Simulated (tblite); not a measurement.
**C₅H₁₄AlN: geometry relaxation**

System: C₅H₁₄AlN.
Method: GFN2-xTB geometry optimisation, gas phase (tblite 0.8.0).

It belongs to a series of runs on one base structure; here: H on Al replaced by vinyl.

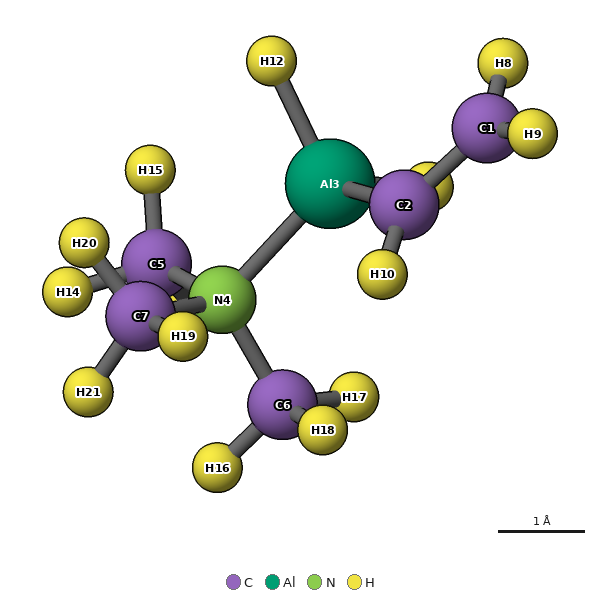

*The structure as given in the input (ball-and-stick view, seen at a tilt; atoms are numbered from 1 in the order of the input). Sticks mark near contacts.*

**The input**
```
{"job": {"kind": "relax", "xc": "GFN2-xTB", "basis": "xTB"}, "charge": 0, "multiplicity": 1}
C      3.382800     0.652500    -0.642800
C      2.069700     0.912000    -0.375200
Al     0.900900    -0.674700    -0.144700
N     -0.878900    -0.189400     0.313500
C     -1.706700    -1.383000     0.181400
C     -0.887500     0.307600     1.672600
C     -1.451800     0.797100    -0.581700
H      3.645200    -0.391100    -0.713000
H      4.093700     1.460200    -0.774800
H      1.697800     1.921500    -0.263800
H      1.536200    -1.541300     1.020500
H      0.964300    -1.433900    -1.553700
H     -1.837600    -1.865700     1.188200
H     -2.678500    -1.037000    -0.237900
H     -1.318200    -2.089700    -0.582900
H     -1.955500     0.473300     1.937300
H     -0.354200    -0.332600     2.402100
H     -0.322300     1.269600     1.654800
H     -0.842500     1.717200    -0.623500
H     -1.622900     0.354600    -1.565600
H     -2.442900     1.089700    -0.156600
```

The first line tells a small driver script what to run in tblite; the rest is the geometry in Å.

Run on 1 CPU thread, shared host.

Launched with:
```bash
OMP_NUM_THREADS=1 python <driver script> task.json out
```

**Log**
```
step      E/eV     max force
  0    -592.50998    3.182
  1    -592.78631    2.127
  2    -593.01342    0.814
  3    -593.12332    0.636
  4    -593.18740    0.500
  5    -593.21519    0.502
  6    -593.24773    0.474
  7    -593.27315    0.350
  8    -593.28985    0.297
  9    -593.30056    0.328
 10    -593.31219    0.324
 11    -593.32468    0.303
 12    -593.33546    0.266
 13    -593.34224    0.230
 14    -593.34679    0.176
 15    -593.35056    0.150
 16    -593.35409    0.139
 17    -593.35737    0.129
 18    -593.36050    0.149
 19    -593.36434    0.189
 20    -593.36981    0.245
 21    -593.37630    0.268
 22    -593.38169    0.218
 23    -593.38546    0.122
 24    -593.38804    0.134
 25    -593.39020    0.146
 26    -593.39286    0.178
 27    -593.39599    0.159
 28    -593.39972    0.185
 29    -593.40427    0.193
 30    -593.40979    0.251
 31    -593.41590    0.283
 32    -593.42211    0.237
 33    -593.42774    0.232
 34    -593.43158    0.147
 35    -593.43403    0.151
 36    -593.43590    0.149
 37    -593.43780    0.246
 38    -593.43974    0.164
 39    -593.44177    0.063
 40    -593.44225    0.059
 41    -593.44312    0.059
 42    -593.44379    0.055
 43    -593.44503    0.084
 44    -593.44625    0.085
 45    -593.44728    0.059
 46    -593.44794    0.059
 47    -593.44850    0.061
 48    -593.44908    0.058
 49    -593.44960    0.050
 50    -593.44997    0.044
 51    -593.45025    0.040
 52    -593.45054    0.042
 53    -593.45089    0.039
 54    -593.45133    0.041
 55    -593.45169    0.040
 56    -593.45215    0.046
 57    -593.45268    0.058
 58    -593.45330    0.059
 59    -593.45394    0.055
 60    -593.45458    0.064
 61    -593.45511    0.052
 62    -593.45542    0.038
 63    -593.45555    0.031
 64    -593.45564    0.023
 65    -593.45572    0.024
 66    -593.45581    0.022
 67    -593.45586    0.015
 68    -593.45590    0.015
 69    -593.45593    0.015
 70    -593.45598    0.020
 71    -593.45605    0.023
 72    -593.45612    0.024
 73    -593.45618    0.018
 74    -593.45623    0.016
 75    -593.45628    0.018
 76    -593.45633    0.021
 77    -593.45640    0.022
 78    -593.45648    0.021
 79    -593.45656    0.022
 80    -593.45662    0.016
 81    -593.45667    0.017
 82    -593.45670    0.012
 83    -593.45672    0.011
 84    -593.45674    0.009
```

**Trajectory as extended XYZ (Å, eV, eV/Å), 10 of the 85 frames kept, from step=0 to step=84**
```
21
Properties=species:S:1:pos:R:3:forces:R:3 step=0 energy=-592.50998
C     3.3828    0.6525   -0.6428   -2.3790   0.8100   0.4940
C     2.0697    0.9120   -0.3752    0.7360  -0.7350  -0.0060
Al    0.9009   -0.6747   -0.1447    2.9430  -0.7770  -0.9270
N    -0.8789   -0.1894    0.3135   -0.4170  -0.4100  -0.1210
C    -1.7067   -1.3830    0.1814   -0.9370  -0.3820   0.1860
C    -0.8875    0.3076    1.6726   -0.0880   0.9720   0.2240
C    -1.4518    0.7971   -0.5817   -0.6180   0.8240   0.4450
H     3.6452   -0.3911   -0.7130    0.3550   0.2260  -0.0880
H     4.0937    1.4602   -0.7748    0.2390  -0.3970  -0.0550
H     1.6978    1.9215   -0.2638    0.6110   0.7850  -0.1520
H     1.5362   -1.5413    1.0205   -0.6270  -0.0960   0.1500
H     0.9643   -1.4339   -1.5537   -0.6660  -0.0490   0.2450
H    -1.8376   -1.8657    1.1882    0.1120   0.1780  -1.1510
H    -2.6785   -1.0370   -0.2379    0.0980  -0.6280   0.6770
H    -1.3182   -2.0897   -0.5829    0.2440   0.2840   0.6310
H    -1.9555    0.4733    1.9373    0.6480   0.0720   0.4260
H    -0.3542   -0.3326    2.4021   -0.4150   0.0090  -0.5990
H    -0.3223    1.2696    1.6548   -0.4940  -0.4740   0.2020
H    -0.8425    1.7172   -0.6235   -0.0540  -0.5410  -0.2220
H    -1.6229    0.3546   -1.5656    0.3930   0.2820   0.0340
H    -2.4429    1.0897   -0.1566    0.3160   0.0480  -0.3950
21
Properties=species:S:1:pos:R:3:forces:R:3 step=9 energy=-593.30056
C     3.3222    0.7001   -0.6254   -0.0150   0.0280   0.0000
C     2.0470    0.9918   -0.3470   -0.0740  -0.0460   0.0110
Al    1.0660   -0.7455   -0.1974    0.0130   0.0550  -0.0630
N    -0.9085   -0.1909    0.3006   -0.0420  -0.0080   0.0190
C    -1.7350   -1.3983    0.1938    0.0600   0.0360   0.0160
C    -0.8975    0.3334    1.6622   -0.0320  -0.0680  -0.0700
C    -1.4589    0.8250   -0.5918    0.0480  -0.0870   0.0260
H     3.6459   -0.3357   -0.7126   -0.0800   0.1280   0.0330
H     4.1061    1.4362   -0.7810   -0.0210  -0.0420   0.0010
H     1.8139    2.0646   -0.2858    0.0870  -0.1500   0.0020
H     1.4336   -1.6442    1.0699   -0.1890   0.0650  -0.2400
H     0.8396   -1.5283   -1.5763   -0.0580   0.1020   0.3060
H    -1.8147   -1.9148    1.1473    0.1680  -0.0080   0.0320
H    -2.7460   -1.1525   -0.1413   -0.0030  -0.0560   0.0310
H    -1.2669   -2.0708   -0.5307   -0.0400   0.0250   0.0130
H    -1.9127    0.5118    2.0319   -0.0100  -0.0200   0.0160
H    -0.3898   -0.3792    2.3139    0.0170   0.0610  -0.0420
H    -0.3511    1.2763    1.6747    0.0700  -0.0800   0.0170
H    -0.7970    1.6890   -0.6336    0.0290  -0.0720  -0.0020
H    -1.5629    0.4103   -1.5941    0.0920   0.0430   0.0200
H    -2.4424    1.1386   -0.2232   -0.0220   0.0920  -0.1270
21
Properties=species:S:1:pos:R:3:forces:R:3 step=19 energy=-593.36434
C     3.3078    0.7059   -0.6196   -0.0020   0.0620   0.0130
C     2.0376    1.0149   -0.3350   -0.0320  -0.0750   0.0110
Al    1.0221   -0.6941   -0.1996   -0.0580  -0.1460  -0.0030
N    -0.9304   -0.1870    0.3003    0.1850   0.0070  -0.0370
C    -1.7176   -1.4122    0.2102    0.0320   0.0390   0.0410
C    -0.8965    0.3268    1.6594   -0.0260   0.0060  -0.0210
C    -1.4349    0.8248   -0.6155    0.0410  -0.0470   0.0040
H     3.6283   -0.3299   -0.7039   -0.1080   0.0980   0.0230
H     4.0948    1.4357   -0.7785    0.0260  -0.0050  -0.0040
H     1.8181    2.0880   -0.2720    0.0780  -0.0710  -0.0040
H     1.2972   -1.6592    1.0093   -0.0040   0.0340   0.0390
H     0.7468   -1.5044   -1.5155   -0.0170   0.0960  -0.0850
H    -1.6906   -1.9363    1.1594    0.0360  -0.0880   0.0760
H    -2.7564   -1.2102   -0.0523   -0.0770   0.0200   0.0210
H    -1.2702   -2.0624   -0.5443   -0.0200   0.0450  -0.0670
H    -1.9002    0.5105    2.0485   -0.0860   0.0590   0.0390
H    -0.3873   -0.3963    2.2965    0.0200   0.0100  -0.0130
H    -0.3234    1.2530    1.6748    0.0050   0.0010   0.0090
H    -0.7423    1.6664   -0.6270   -0.0350  -0.0120  -0.0190
H    -1.4810    0.4059   -1.6199    0.0310  -0.0050   0.0020
H    -2.4306    1.1774   -0.3212    0.0120  -0.0250  -0.0220
21
Properties=species:S:1:pos:R:3:forces:R:3 step=28 energy=-593.39972
C     3.2883    0.7042   -0.6070   -0.0290   0.0200   0.0220
C     2.0177    0.9963   -0.3126   -0.0340   0.0010   0.0500
Al    0.9969   -0.7077   -0.2134   -0.1130   0.0330  -0.0300
N    -0.9145   -0.1861    0.3155    0.1730  -0.0200  -0.0620
C    -1.6942   -1.4134    0.2415    0.0040   0.0390  -0.0270
C    -0.9003    0.3476    1.6654    0.0130  -0.0040  -0.0490
C    -1.3913    0.7954   -0.6439    0.0170  -0.0290   0.0390
H     3.5898   -0.3359   -0.6936    0.0740   0.1030  -0.0260
H     4.0660    1.4459   -0.7639    0.0310  -0.1140  -0.0030
H     1.7979    2.0659   -0.2371    0.0130   0.0130   0.0030
H     1.2117   -1.6679    1.0098    0.0850  -0.0880  -0.0580
H     0.6635   -1.3890   -1.5945    0.0590  -0.0310   0.0320
H    -1.5479   -1.9980    1.1479    0.0080   0.0070  -0.0440
H    -2.7577   -1.2089    0.1037   -0.0760  -0.0090   0.0760
H    -1.3272   -2.0003   -0.6036   -0.0410   0.0130  -0.0140
H    -1.9095    0.5458    2.0375   -0.0050   0.0280   0.0340
H    -0.3982   -0.3777    2.3056   -0.0550   0.0230   0.0590
H    -0.3103    1.2627    1.6845   -0.0410   0.0380  -0.0280
H    -0.7122    1.6482   -0.6417   -0.0600  -0.0100   0.0180
H    -1.3715    0.3593   -1.6440   -0.0210  -0.0190   0.0780
H    -2.4058    1.1309   -0.4019   -0.0030   0.0060  -0.0680
21
Properties=species:S:1:pos:R:3:forces:R:3 step=37 energy=-593.43780
C     3.2711    0.7054   -0.5827    0.0530  -0.0060  -0.0170
C     2.0055    0.9932   -0.2631    0.0520  -0.0110  -0.0130
Al    0.9957   -0.7234   -0.2339   -0.0480   0.0320  -0.0580
N    -0.9059   -0.1863    0.3381    0.2270  -0.0460  -0.0830
C    -1.6961   -1.4039    0.2717    0.0430   0.0940  -0.0110
C    -0.9166    0.3902    1.6714   -0.0140  -0.0150  -0.0730
C    -1.3659    0.7601   -0.6629    0.0030  -0.0220   0.0480
H     3.5903   -0.3244   -0.6972   -0.0350  -0.0340   0.0120
H     4.0556    1.4366   -0.7439    0.0080   0.0360   0.0130
H     1.7986    2.0649   -0.1791   -0.0390  -0.0080   0.0430
H     1.2565   -1.7855    0.8840    0.0340  -0.0090   0.0520
H     0.6676   -1.3459   -1.6421   -0.0020  -0.0060   0.0060
H    -1.4113   -2.0704    1.0813    0.0320  -0.0190   0.0350
H    -2.7646   -1.1894    0.3283   -0.1210  -0.0290   0.0460
H    -1.4715   -1.8997   -0.6733   -0.0300  -0.0310   0.0020
H    -1.9331    0.6104    2.0078   -0.0610   0.0220   0.0400
H    -0.4461   -0.3093    2.3632   -0.0150   0.0080  -0.0360
H    -0.3297    1.3077    1.6656    0.0010  -0.0150   0.0050
H    -0.7255    1.6422   -0.6447   -0.0480  -0.0430  -0.0180
H    -1.2786    0.2891   -1.6435    0.0110   0.0630   0.0230
H    -2.4049    1.0552   -0.4907   -0.0490   0.0390  -0.0170
21
Properties=species:S:1:pos:R:3:forces:R:3 step=47 energy=-593.44850
C     3.2802    0.7069   -0.5747    0.0090  -0.0160   0.0170
C     2.0132    0.9819   -0.2508    0.0080   0.0070   0.0180
Al    0.9986   -0.7289   -0.2533   -0.0130  -0.0360   0.0140
N    -0.8965   -0.1877    0.3213    0.0120   0.0080   0.0130
C    -1.6956   -1.4019    0.2911    0.0240   0.0190   0.0030
C    -0.9221    0.4015    1.6499   -0.0130  -0.0080   0.0010
C    -1.3649    0.7561   -0.6785   -0.0070  -0.0080   0.0110
H     3.5893   -0.3238   -0.7037    0.0170  -0.0290  -0.0400
H     4.0683    1.4382   -0.7174   -0.0070   0.0300   0.0300
H     1.7900    2.0453   -0.1238    0.0150   0.0380  -0.0150
H     1.2858   -1.7959    0.8607   -0.0030   0.0160   0.0110
H     0.6528   -1.3420   -1.6601   -0.0020  -0.0120   0.0020
H    -1.3344   -2.0840    1.0591    0.0140  -0.0030  -0.0030
H    -2.7582   -1.1972    0.4588    0.0040   0.0060  -0.0100
H    -1.5614   -1.8850   -0.6770   -0.0180   0.0170  -0.0010
H    -1.9446    0.6290    1.9712    0.0000   0.0030  -0.0020
H    -0.4721   -0.2996    2.3528    0.0130   0.0150  -0.0130
H    -0.3330    1.3182    1.6574    0.0100  -0.0500  -0.0340
H    -0.7440    1.6500   -0.6429   -0.0310   0.0030   0.0080
H    -1.2470    0.3069   -1.6649   -0.0190  -0.0120   0.0030
H    -2.4133    1.0288   -0.5208   -0.0120   0.0150  -0.0140
21
Properties=species:S:1:pos:R:3:forces:R:3 step=56 energy=-593.45215
C     3.2892    0.7033   -0.5669    0.0070   0.0030  -0.0020
C     2.0196    0.9759   -0.2512    0.0000   0.0150  -0.0170
Al    0.9977   -0.7317   -0.2521   -0.0080  -0.0180   0.0000
N    -0.9004   -0.1877    0.3089    0.0010   0.0320   0.0210
C    -1.6966   -1.4026    0.2917    0.0230   0.0290   0.0030
C    -0.9168    0.4006    1.6366   -0.0080   0.0040   0.0160
C    -1.3824    0.7577   -0.6826    0.0070  -0.0040  -0.0100
H     3.6006   -0.3216   -0.7324    0.0170  -0.0080  -0.0010
H     4.0719    1.4460   -0.6748    0.0330  -0.0110   0.0000
H     1.8114    2.0407   -0.1088   -0.0340   0.0160   0.0260
H     1.2921   -1.7796    0.8800   -0.0160   0.0120  -0.0030
H     0.6465   -1.3619   -1.6515    0.0070  -0.0060   0.0170
H    -1.3052   -2.0845    1.0453   -0.0130  -0.0320  -0.0140
H    -2.7523   -1.1966    0.4964   -0.0060  -0.0290  -0.0170
H    -1.5922   -1.8788   -0.6830   -0.0250   0.0110   0.0030
H    -1.9375    0.6345    1.9598    0.0180   0.0290   0.0050
H    -0.4722   -0.3029    2.3404    0.0280   0.0140  -0.0170
H    -0.3169    1.3100    1.6353   -0.0080  -0.0290   0.0100
H    -0.7721    1.6584   -0.6401   -0.0110   0.0040  -0.0070
H    -1.2597    0.3146   -1.6704   -0.0180  -0.0070  -0.0250
H    -2.4335    1.0231   -0.5263    0.0060  -0.0240   0.0110
21
Properties=species:S:1:pos:R:3:forces:R:3 step=65 energy=-593.45572
C     3.3048    0.7056   -0.5599    0.0020   0.0020   0.0040
C     2.0295    0.9724   -0.2615    0.0030  -0.0010   0.0140
Al    0.9964   -0.7306   -0.2500   -0.0060  -0.0130  -0.0070
N    -0.9058   -0.1847    0.2993   -0.0060   0.0230   0.0040
C    -1.6990   -1.4023    0.2886    0.0110   0.0200   0.0000
C    -0.9038    0.4069    1.6259    0.0050   0.0000   0.0030
C    -1.4055    0.7537   -0.6902   -0.0060   0.0040  -0.0050
H     3.6157   -0.3127   -0.7645   -0.0030  -0.0040   0.0090
H     4.0971    1.4442   -0.6205   -0.0020   0.0070  -0.0110
H     1.8180    2.0307   -0.0752   -0.0020   0.0010   0.0040
H     1.2806   -1.7553    0.9067   -0.0060   0.0050  -0.0020
H     0.6431   -1.3902   -1.6327    0.0080  -0.0040   0.0000
H    -1.2771   -2.1025    1.0086   -0.0070  -0.0080  -0.0070
H    -2.7479   -1.2082    0.5358    0.0040  -0.0040   0.0040
H    -1.6348   -1.8541   -0.7007   -0.0030  -0.0040   0.0040
H    -1.9160    0.6607    1.9608    0.0190  -0.0050  -0.0050
H    -0.4575   -0.3005    2.3245    0.0010   0.0020  -0.0030
H    -0.2891    1.3061    1.6174   -0.0060  -0.0090  -0.0050
H    -0.8142    1.6672   -0.6517    0.0010  -0.0090   0.0020
H    -1.2828    0.3135   -1.6800   -0.0040  -0.0040  -0.0040
H    -2.4607    0.9970   -0.5267   -0.0020   0.0000   0.0020
21
Properties=species:S:1:pos:R:3:forces:R:3 step=75 energy=-593.45628
C     3.3051    0.7062   -0.5545   -0.0010   0.0010   0.0020
C     2.0305    0.9694   -0.2498    0.0010   0.0000   0.0090
Al    0.9957   -0.7329   -0.2504   -0.0020  -0.0080   0.0010
N    -0.9064   -0.1825    0.2944   -0.0080   0.0090  -0.0020
C    -1.6987   -1.4003    0.2883    0.0030   0.0080   0.0010
C    -0.8967    0.4087    1.6210    0.0030   0.0000  -0.0050
C    -1.4126    0.7537   -0.6940   -0.0020   0.0000  -0.0040
H     3.6183   -0.3120   -0.7559   -0.0010   0.0000  -0.0060
H     4.0936    1.4483   -0.6226    0.0030  -0.0010   0.0030
H     1.8184    2.0269   -0.0602   -0.0090   0.0050  -0.0100
H     1.2709   -1.7536    0.9101    0.0010  -0.0120   0.0060
H     0.6522   -1.3984   -1.6340    0.0050   0.0130   0.0110
H    -1.2662   -2.1067    0.9955    0.0040  -0.0040   0.0080
H    -2.7432   -1.2084    0.5543   -0.0070  -0.0020   0.0010
H    -1.6506   -1.8462   -0.7042   -0.0040  -0.0050  -0.0100
H    -1.9065    0.6645    1.9607    0.0120  -0.0040  -0.0010
H    -0.4482   -0.2999    2.3170    0.0000   0.0040  -0.0050
H    -0.2799    1.3060    1.6085   -0.0030  -0.0020   0.0000
H    -0.8231    1.6684   -0.6585    0.0000  -0.0080  -0.0040
H    -1.2930    0.3110   -1.6833    0.0000   0.0070  -0.0030
H    -2.4683    0.9946   -0.5282    0.0070  -0.0010   0.0100
21
Properties=species:S:1:pos:R:3:forces:R:3 step=84 energy=-593.45674
C     3.3035    0.7074   -0.5496   -0.0020   0.0010  -0.0030
C     2.0300    0.9672   -0.2381   -0.0020   0.0010  -0.0020
Al    0.9982   -0.7371   -0.2400   -0.0010  -0.0030  -0.0030
N    -0.9073   -0.1819    0.2869   -0.0030   0.0040   0.0030
C    -1.7005   -1.3992    0.2851    0.0030   0.0040   0.0010
C    -0.8880    0.4076    1.6140    0.0010   0.0020   0.0020
C    -1.4192    0.7560   -0.6969   -0.0010  -0.0040   0.0000
H     3.6188   -0.3110   -0.7466    0.0030   0.0000   0.0010
H     4.0888    1.4519   -0.6286    0.0010  -0.0010   0.0030
H     1.8126    2.0255   -0.0585   -0.0020   0.0030   0.0030
H     1.2626   -1.7623    0.9205    0.0010  -0.0010   0.0020
H     0.6676   -1.3978   -1.6272   -0.0030   0.0030   0.0030
H    -1.2640   -2.1045    0.9914   -0.0030  -0.0040  -0.0010
H    -2.7442   -1.2075    0.5557    0.0030   0.0010   0.0020
H    -1.6578   -1.8462   -0.7073   -0.0010  -0.0020  -0.0040
H    -1.8945    0.6618    1.9631   -0.0010  -0.0040  -0.0020
H    -0.4326   -0.3015    2.3050    0.0020  -0.0010  -0.0010
H    -0.2725    1.3057    1.5987    0.0000   0.0020  -0.0040
H    -0.8263    1.6688   -0.6677    0.0000  -0.0090   0.0010
H    -1.3119    0.3141   -1.6877   -0.0020   0.0020   0.0010
H    -2.4721    0.9998   -0.5179    0.0060   0.0050  -0.0020
```

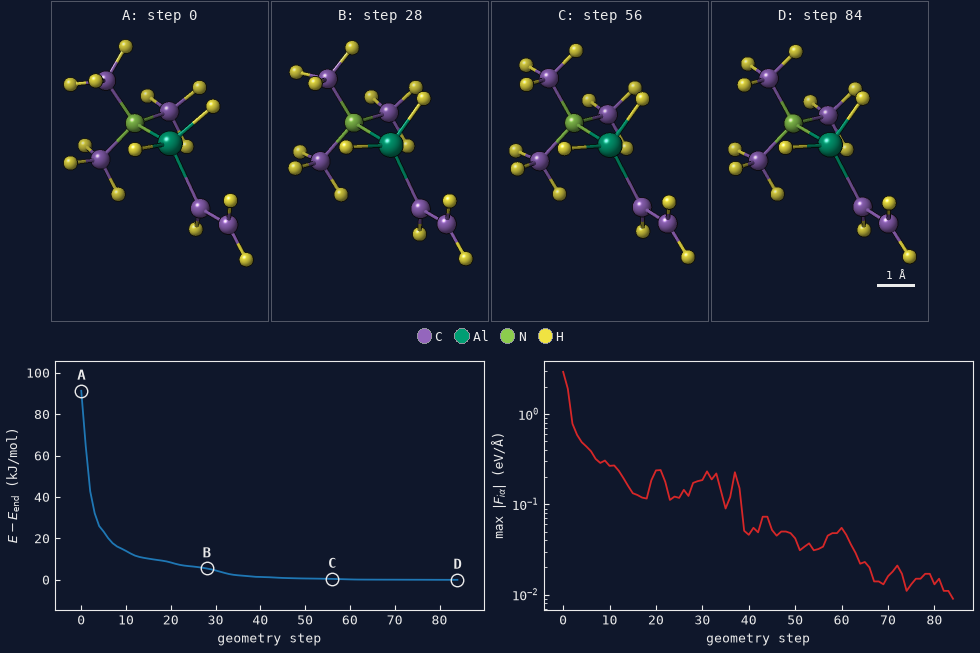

*Frames of the relaxation (ball-and-stick view, seen at a tilt) above the curves, on which the letters mark them (steps are counted from 0).*

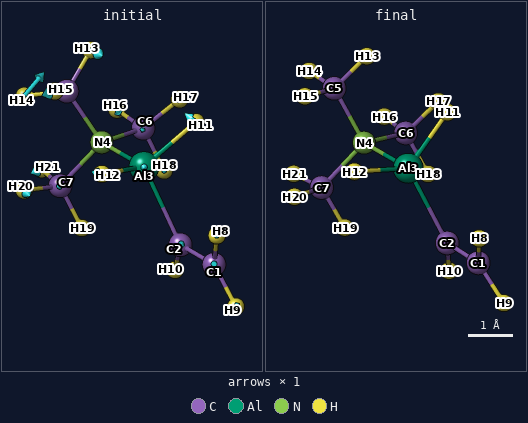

*Before (left) and after (right) the relaxation, at one scale (ball-and-stick view, seen at a tilt). The teal arrows give the displacements, at true length.*

After 84 geometry steps the energy has fallen by 91.3 kJ/mol. The largest force component goes from 2.9 to 0.009 eV/Å. The largest move after the best rigid fit is that of H14, 0.82 Å. By element the largest moves are H 0.82 Å, C 0.15 Å, Al 0.15 Å, N 0.04 Å. Distances before and after: Al3–N4 1.901 → 2.053 Å, C5–H13 1.124 → 1.089 Å, Al3–H12 1.602 → 1.572 Å, C1–C2 1.365 → 1.337 Å. Among the angles that change: Al3–C2–H10 122.1° → 136.4°, N4–Al3–H12 111.7° → 98.3°, C2–Al3–H12 104.7° → 118.0°. (Atoms are counted from 1 in the order of the input.)

**Results in brief**

| quantity | value |
| --- | --- |
| outcome | converged |
| total energy | −593.4567 eV |
| wall time | 0.51 s |
| peak memory | 0.18 GiB |

Hardware used: one thread of Intel Xeon 6975P-C. The machine was shared with other jobs.
